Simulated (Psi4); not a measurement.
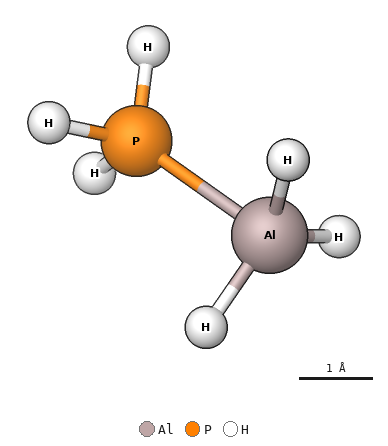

*The input geometry (ball-and-stick view, seen at a tilt). Sticks mark near contacts.*

Bond lengths as drawn: Al–H 1.57 Å, Al–P 2.51 Å and H–P 1.38 Å.

**AlPH6: single-point calculation**

AlPH6 (Al(PH3)H3), computed with CASSCF/cc-pVDZ, RHF (Psi4 1.11).

The geometry comes from this level: GFN2-xTB.

## Log
```
Psi4 1.11 release

   => Loading Basis Set <=

    Name: CC-PVDZ
    Role: ORBITAL
    Keyword: BASIS

         ---------------------------------------------------------
                                   SCF
                              RHF Reference
                        1 Threads,   1525 MiB Core
         ---------------------------------------------------------

  ==> Geometry <==

    Molecular point group: c1
    Full point group: C1

    Geometry (in Angstrom), charge = 0, multiplicity = 1:

       Center              X                  Y                   Z               Mass
    ------------   -----------------  -----------------  -----------------  -----------------
         AL          -0.000819332482     0.006875402319    -1.360856447522    26.981538530000
         P           -0.000339332482    -0.004954597681     1.149713552478    30.973761998420
         H            0.674890667518     0.948855402319     1.888053552478     1.007825032230
         H            0.513480667518    -1.074734597681     1.858613552478     1.007825032230
         H           -1.158299332482     0.076415402319     1.900433552478     1.007825032230
         H            1.560900667518    -0.014024597681    -1.513496447522     1.007825032230
         H           -0.762679332482     1.367505402319    -1.512826447522     1.007825032230
         H           -0.795929332482    -1.335814597681    -1.522326447522     1.007825032230

  Running in c1 symmetry.

  Rotational constants: A =      1.46368  B =      0.14744  C =      0.14744 [cm^-1]
  Rotational constants: A =  43880.11362  B =   4420.19576  C =   4420.02861 [MHz]
  Nuclear repulsion =   87.776779275594706

  Charge       = 0
  Multiplicity = 1
  Electrons    = 34
  Nalpha       = 17
  Nbeta        = 17

  ==> Algorithm <==

  SCF Algorithm Type is DF.
  DIIS enabled.
  MOM disabled.
  Fractional occupation disabled.
  Guess Type is SAD.
  Energy threshold   = 1.00e-08
  Density threshold  = 1.00e-08
  Integral threshold = 1.00e-12

  ==> Primary Basis <==

  Basis Set: CC-PVDZ
    Blend: CC-PVDZ
    Number of shells: 34
    Number of basis functions: 66
    Number of Cartesian functions: 68
    Spherical Harmonics?: true
    Max angular momentum: 2

   => Loading Basis Set <=

    Name: (CC-PVDZ AUX)
    Role: JKFIT
    Keyword: DF_BASIS_SCF

  ==> Integral Setup <==

  DFHelper Memory: AOs need 0.013 GiB; user supplied 1.118 GiB.
  SCF_SUBTYPE=INCORE selected. In-core MEM_DF algorithm will be used.
  Using in-core AOs.

  ==> MemDFJK: Density-Fitted J/K Matrices <==

    J tasked:                   Yes
    K tasked:                   Yes
    wK tasked:                   No
    Memory [MiB]:              1144
    Algorithm:                 Core
    Schwarz Cutoff:           1E-12
    Mask sparsity (%):       0.0000
    Fitting Condition:        1E-10

   => Auxiliary Basis Set <=

  Basis Set: (CC-PVDZ AUX)
    Blend: CC-PVDZ-JKFIT
    Number of shells: 126
    Number of basis functions: 362
    Number of Cartesian functions: 410
    Spherical Harmonics?: true
    Max angular momentum: 3

  Minimum eigenvalue in the overlap matrix is 1.1666270410E-02.
  Reciprocal condition number of the overlap matrix is 2.7013671918E-03.
    Using symmetric orthogonalization.

  ==> Pre-Iterations <==

  SCF Guess: Superposition of Atomic Densities via on-the-fly atomic UHF (no occupation information).

   -------------------------
    Irrep   Nso     Nmo
   -------------------------
     A         66      66
   -------------------------
    Total      66      66
   -------------------------

  ==> Iterations <==

                           Total Energy        Delta E     RMS |[F,P]|

   @DF-RHF iter SAD:  -585.52672052861737   -5.85527e+02   0.00000e+00
   @DF-RHF iter   1:  -586.06283889659562   -5.36118e-01   2.89342e-03 DIIS/ADIIS
   @DF-RHF iter   2:  -586.10836461493557   -4.55257e-02   8.48999e-04 DIIS/ADIIS
   @DF-RHF iter   3:  -586.11250405337989   -4.13944e-03   2.46709e-04 DIIS/ADIIS
   @DF-RHF iter   4:  -586.11297534419032   -4.71291e-04   4.38783e-05 DIIS
   @DF-RHF iter   5:  -586.11298849682601   -1.31526e-05   6.37548e-06 DIIS
   @DF-RHF iter   6:  -586.11298869589575   -1.99070e-07   1.37768e-06 DIIS
   @DF-RHF iter   7:  -586.11298870760413   -1.17084e-08   2.20486e-07 DIIS
   @DF-RHF iter   8:  -586.11298870797907   -3.74939e-10   3.56020e-08 DIIS
   @DF-RHF iter   9:  -586.11298870798976   -1.06866e-11   5.75186e-09 DIIS
  Energy and wave function converged.

  ==> Post-Iterations <==

    Orbital Energies [Eh]
    ---------------------

    Doubly Occupied:

       1A    -79.996116     2A    -58.431087     3A     -7.542964
       4A     -5.437265     5A     -5.437260     6A     -5.435966
       7A     -4.850267     8A     -3.165442     9A     -3.163049
      10A     -3.163046    11A     -0.920997    12A     -0.580375
      13A     -0.575739    14A     -0.575557    15A     -0.434374
      16A     -0.404119    17A     -0.403838

    Virtual:

      18A      0.106698    19A      0.132744    20A      0.133190
      21A      0.169543    22A      0.171642    23A      0.171924
      24A      0.265932    25A      0.342311    26A      0.359428
      27A      0.379478    28A      0.379757    29A      0.389097
      30A      0.389458    31A      0.476285    32A      0.483779
      33A      0.486469    34A      0.568858    35A      0.569280
      36A      0.646670    37A      0.649062    38A      0.664117
      39A      0.726924    40A      0.727342    41A      0.793122
      42A      0.877204    43A      0.937954    44A      1.038774
      45A      1.039545    46A      1.061350    47A      1.194943
      48A      1.196359    49A      1.488496    50A      1.531583
      51A      1.587326    52A      1.587715    53A      1.717945
      54A      1.756713    55A      1.757617    56A      1.813056
      57A      1.815701    58A      1.894678    59A      1.895037
      60A      1.920762    61A      2.038384    62A      2.193424
      63A      2.194165    64A      2.302478    65A      2.387902
      66A      2.388661

    Final Occupation by Irrep:
              A
    DOCC [    17 ]
    NA   [    17 ]
    NB   [    17 ]

  @DF-RHF Final Energy:  -586.11298870798976

   => Energetics <=

    Nuclear Repulsion Energy =             87.7767792755947056
    One-Electron Energy =                -986.7446145452281598
    Two-Electron Energy =                 312.8548465616437397
    Total Energy =                       -586.1129887079897571

Computation Completed

Properties will be evaluated at   0.000000,   0.000000,   0.000000 [a0]

Properties computed using the SCF density matrix

 Multipole Moments:

 ------------------------------------------------------------------------------------
     Multipole            Electronic (a.u.)      Nuclear  (a.u.)        Total (a.u.)
 ------------------------------------------------------------------------------------

 L = 1.  Multiply by 2.5417464519 to convert [e a0] to [Debye]
 Dipole X            :         -0.0322515            0.0314123           -0.0008391
 Dipole Y            :          0.0261444           -0.0316271           -0.0054826
 Dipole Z            :          0.3681523            1.2340304            1.6021828
 Magnitude           :                                                    1.6021924

 ------------------------------------------------------------------------------------

	total time  =          1 seconds =       0.02 minutes
  Constructing Basis Sets for MCSCF...

   => Loading Basis Set <=

    Name: (CC-PVDZ AUX)
    Role: JKFIT
    Keyword: DF_BASIS_SCF

         ---------------------------------------------------------
                Multi-Configurational Self-Consistent Field
                            (a 'D E T C I' module)

         ---------------------------------------------------------

   ==> Parameters <==

    EX LEVEL       =       10      H0 BLOCKSIZE  =     1000
    VAL EX LEVEL   =        0      H0 GUESS SIZE =     1000
    H0COUPLINGSIZE =        0      H0 COUPLING   =       NO
    MAXITER        =       12      NUM PRINT     =       20
    NUM ROOTS      =        1      ICORE         =        1
    PRINT LVL      =        1      FCI           =      YES
    R CONV         = 1.00e-07      MIXED         =      YES
    E CONV         = 1.00e-06      MIXED4        =      YES
    R4S            =       NO      REPL OTF      =       NO
    DIAG METHOD    =      SEM      FOLLOW ROOT   =        0
    PRECONDITIONER = DAVIDSON      UPDATE        = DAVIDSON
    S              =   0.0000      Ms0           =      YES
    GUESS VECTOR   =  H0BLOCK      OPENTYPE      =     NONE
    COLLAPSE SIZE  =        1      HD AVG        = EVANGELISTI
    MAX NUM VECS   =       13      REF SYM       =     AUTO
    IOPEN        =       NO

    EX ALLOW       =  1  1  1  1  1  1  1  1  1  1
    STATE AVERAGE  =  0(1.00)

   ==> CI Orbital and Space information <==

   ------------------------------------
               Space    Total     A
   ------------------------------------
                 Nso       66    66
                 Nmo       66    66
               Ndocc       17    17
               Nsocc        0     0
   ------------------------------------
               MCSCF Spaces
   ------------------------------------
         Frozen DOCC        0     0
     Restricted DOCC       12    12
              Active       10    10
     Restricted UOCC       44    44
         Frozen UOCC        0     0
   ------------------------------------

   ==> Setting up CI strings <==

    There are 252 alpha and 252 beta strings
    The CI space requires 63504 (6.35E+04) determinants and 1 blocks

   ==> Setting up DF-MCSCF integrals <==

  DFHelper Memory: AOs need 0.013 GiB; user supplied 1.192 GiB.
  SCF_SUBTYPE=INCORE selected. In-core MEM_DF algorithm will be used.
  Using in-core AOs.

  ==> MemDFJK: Density-Fitted J/K Matrices <==

    J tasked:                   Yes
    K tasked:                   Yes
    wK tasked:                   No
    Memory [MiB]:              1220
    Algorithm:                 Core
    Schwarz Cutoff:           1E-12
    Mask sparsity (%):       0.0000
    Fitting Condition:        1E-10

   => Auxiliary Basis Set <=

  Basis Set: (CC-PVDZ AUX)
    Blend: CC-PVDZ-JKFIT
    Number of shells: 126
    Number of basis functions: 362
    Number of Cartesian functions: 410
    Spherical Harmonics?: true
    Max angular momentum: 3

  DFHelper Memory: AOs need 0.013 GiB; user supplied 1.192 GiB.
  SCF_SUBTYPE=INCORE selected. In-core MEM_DF algorithm will be used.
  Using in-core AOs.

   ==> Starting DF-MCSCF iterations <==

           Iter         Total Energy       Delta E   Orb RMS    CI RMS  NCI NORB
   @DF-MCSCF  1:   -586.125268826653   -1.2280e-02  9.88e-04  4.04e-07    8    1  Initial CI
   @DF-MCSCF  2:   -586.149315670611   -2.4047e-02  1.81e-03  7.53e-07   10    1  TS
   @DF-MCSCF  3:   -586.157443535299   -8.1279e-03  1.13e-03  1.35e-06    9    1  TS
   @DF-MCSCF  4:   -586.163407476688   -5.9639e-03  9.76e-04  9.84e-07    9    1  TS, DIIS
   @DF-MCSCF  5:   -586.169902511207   -6.4950e-03  8.58e-04  3.61e-07   10    1  TS, DIIS
   @DF-MCSCF  6:   -586.174116204789   -4.2137e-03  6.07e-04  3.91e-07   10    1  TS, DIIS
   @DF-MCSCF  7:   -586.175785944644   -1.6697e-03  5.09e-04  3.29e-07   10    1  TS, DIIS
   @DF-MCSCF  8:   -586.177598027418   -1.8121e-03  4.44e-04  2.60e-07   10    1  TS, DIIS
   @DF-MCSCF  9:   -586.179202709064   -1.6047e-03  4.21e-04  2.23e-07   10    1  TS, DIIS
   @DF-MCSCF 10:   -586.180091232487   -8.8852e-04  4.00e-04  3.82e-07    9    1  TS, DIIS
   @DF-MCSCF 11:   -586.181863754742   -1.7725e-03  2.95e-04  2.12e-07   10    1  TS, DIIS
   @DF-MCSCF 12:   -586.181787255762    7.6499e-05  2.45e-04  2.78e-07    8    1  TS, DIIS
   @DF-MCSCF 13:   -586.182421707210   -6.3445e-04  2.24e-04  1.55e-07   10    1  TS, DIIS
   @DF-MCSCF 14:   -586.182440074159   -1.8367e-05  1.87e-04  1.86e-07    8    1  TS, DIIS
   @DF-MCSCF 15:   -586.182491780815   -5.1707e-05  5.58e-05  9.05e-08    9    1  TS, DIIS
   @DF-MCSCF 16:   -586.182498656023   -6.8752e-06  3.02e-05  2.82e-08    9    1  TS, DIIS
   @DF-MCSCF 17:   -586.182500764592   -2.1086e-06  1.67e-05  1.29e-08    9    1  TS, DIIS
   @DF-MCSCF 18:   -586.182501560792   -7.9620e-07  9.12e-06  8.78e-09    9    1  TS, DIIS

          @DF-MCSCF has converged!

   @DF-MCSCF Final Energy: -586.182501560791593

   Computing CI Natural Orbitals

   ==> Starting CI iterations <==

    H0 Block Eigenvalue = -586.17989548

    Simultaneous Expansion Method (Block Davidson Method)
    Using 1 initial trial vectors

     Iter   Root       Total Energy       Delta E      C RMS

   @CI  0:     0   -586.179895478783   -1.6915E+01   8.4061E-02
   @CI  1:     0   -586.182354786108   -2.4593E-03   1.8176E-02
   @CI  2:     0   -586.182489274182   -1.3449E-04   6.1962E-03
   @CI  3:     0   -586.182501217022   -1.1943E-05   1.0410E-03
   @CI  4:     0   -586.182501539420   -3.2240E-07   2.4068E-04 c

   ==> Energetics <==

    SCF energy =         -586.112988707989757
    Total MCSCF energy = -586.182501560791593

   ==> MCSCF root 0 information <==

    MCSCF Root 0 energy =  -586.182501539420286

   Active Space Natural occupation numbers:

         A   1.985614         A   1.982216         A   1.978861
         A   1.977137         A   1.976299         A   0.024628
         A   0.021972         A   0.020014         A   0.018827
         A   0.014434

   The 20 most important determinants:

    *   1    0.975211  (    0,    0)  13AX 14AX 15AX 16AX 17AX
    *   2   -0.067879  (   22,   22)  13AX 14AX 15AX 17AX 20AX
    *   3   -0.042495  (    6,    6)  13AX 14AX 15AX 16AX 19AX
    *   4   -0.042375  (    4,    4)  13AX 15AX 16AX 17AX 18AX
    *   5   -0.036576  (    3,    3)  13AX 14AX 16AX 17AX 18AX
    *   6   -0.030168  (   60,   60)  14AX 15AX 16AX 17AX 21AX
    *   7    0.029453  (   22,   25)  13AA 14AX 15AX 16AB 17AX 20AX
    *   8    0.029453  (   25,   22)  13AB 14AX 15AX 16AA 17AX 20AX
    *   9    0.028308  (    3,  129)  13AX 14AA 15AB 16AX 17AX 18AA 22AB
    *  10    0.028308  (  129,    3)  13AX 14AB 15AA 16AX 17AX 18AB 22AA
    *  11    0.027959  (    4,  128)  13AX 14AB 15AA 16AX 17AX 18AA 22AB
    *  12    0.027959  (  128,    4)  13AX 14AA 15AB 16AX 17AX 18AB 22AA
    *  13   -0.027733  (   56,   56)  13AX 14AX 15AX 16AX 21AX
    *  14   -0.027721  (    8,    8)  13AX 14AX 16AX 17AX 19AX
    *  15   -0.027567  (    1,    1)  13AX 14AX 15AX 16AX 18AX
    *  16   -0.024699  (  128,  128)  13AX 14AX 16AX 17AX 22AX
    *  17    0.023797  (   10,   56)  13AB 14AX 15AX 16AX 17AA 19AA 21AB
    *  18    0.023797  (   56,   10)  13AA 14AX 15AX 16AX 17AB 19AB 21AA
    *  19    0.023370  (    6,   60)  13AA 14AX 15AX 16AX 17AB 19AA 21AB
    *  20    0.023370  (   60,    6)  13AB 14AX 15AX 16AX 17AA 19AB 21AA

Properties will be evaluated at   0.000000,   0.000000,   0.000000 [a0]

Properties computed using the CASSCF density matrix

 Multipole Moments:

 ------------------------------------------------------------------------------------
     Multipole            Electronic (a.u.)      Nuclear  (a.u.)        Total (a.u.)
 ------------------------------------------------------------------------------------

 L = 1.  Multiply by 2.5417464519 to convert [e a0] to [Debye]
 Dipole X            :         -0.0797979            0.0314123           -0.0483856
 Dipole Y            :          0.0259650           -0.0316271           -0.0056621
 Dipole Z            :          0.4011363            1.2340304            1.6351668
 Magnitude           :                                                    1.6358923

 ------------------------------------------------------------------------------------

  Variable Map:
  ----------------------------------------------------------------------------
  "CI CORRELATION ENERGY"        =>      -0.069512831431
  "CI ROOT 0 CORRELATION ENERGY" =>      -0.069512831431
  "CI ROOT 0 TOTAL ENERGY"       =>    -586.182501539420
  "CI TOTAL ENERGY"              =>    -586.182501539420
  "CURRENT CORRELATION ENERGY"   =>      -0.069512831431
  "CURRENT ENERGY"               =>    -586.182501539420
  "CURRENT REFERENCE ENERGY"     =>    -586.112988707990
  "DD SOLVATION ENERGY"          =>       0.000000000000
  "DETCI AVG DVEC NORM"          =>       0.000240683050
  "FCI CORRELATION ENERGY"       =>      -0.069512831431
  "FCI TOTAL ENERGY"             =>    -586.182501539420
  "HF KINETIC ENERGY"            =>     586.303617735899
  "HF POTENTIAL ENERGY"          =>   -1172.416606443889
  "HF TOTAL ENERGY"              =>    -586.112988707990
  "HF VIRIAL RATIO"              =>       1.999674862951
  "MCSCF TOTAL ENERGY"           =>    -586.182501539420
  "NUCLEAR REPULSION ENERGY"     =>      87.776779275595
  "ONE-ELECTRON ENERGY"          =>    -986.744614545228
  "PCM POLARIZATION ENERGY"      =>       0.000000000000
  "PE ENERGY"                    =>       0.000000000000
  "SCF ITERATION ENERGY"         =>    -586.112988707990
  "SCF ITERATIONS"               =>       9.000000000000
  "SCF TOTAL ENERGY"             =>    -586.112988707990
  "TWO-ELECTRON ENERGY"          =>     312.854846561644

  Array Variable Map:
  ----------------------------------------------------------------------------
  "CASSCF DIPOLE"                =>      -0.048385598122 ... 1.635166785777 1 by 3
  "CURRENT DIPOLE"               =>      -0.000839134158 ... 1.602182775941 1 by 3
  "SCF DIPOLE"                   =>      -0.000839134158 ... 1.602182775941 1 by 3
  "SCF TOTAL ENERGIES"           =>    -585.526720528617 ... -586.112988707990 1 by 10

    Psi4 run time: 0:00:21.29
```

This output came from the following input.

## Input (alh6p.inp)
```
memory 1600 mb

molecule m {
  0 1
  Al    -0.004720     0.010610    -1.471770
  P     -0.004240    -0.001220     1.038800
  H      0.670990     0.952590     1.777140
  H      0.509580    -1.071000     1.747700
  H     -1.162200     0.080150     1.789520
  H      1.557000    -0.010290    -1.624410
  H     -0.766580     1.371240    -1.623740
  H     -0.799830    -1.332080    -1.633240
  symmetry c1
}

set reference rhf
set puream true
set scf_type df
set restricted_docc [12]
set active [10]
set mcscf_type df
set mcscf_maxiter 80
set mcscf_r_convergence 0.0001
set mcscf_e_convergence 1e-06
set nat_orbs true

energy("casscf/cc-pVDZ")
print_variables()
```

Launched with:
```bash
psi4 -i alh6p.inp -o alh6p.out -n 1
```

## Summary

```tsv
quantity	value
outcome	converged
total energy	−586.182502 hartree
SCF energy	−586.112989 hartree
CASSCF energy	−586.182502 hartree
correlation energy	−0.069513 hartree
basis functions	66
hardware	1 thread of AMD EPYC (Zen 3), 64 GiB of memory available, shared host
wall time	23 s
peak memory	0.28 GiB
```

The record of the run, not the program, notes: active space taken by orbital order; may be a local solution.
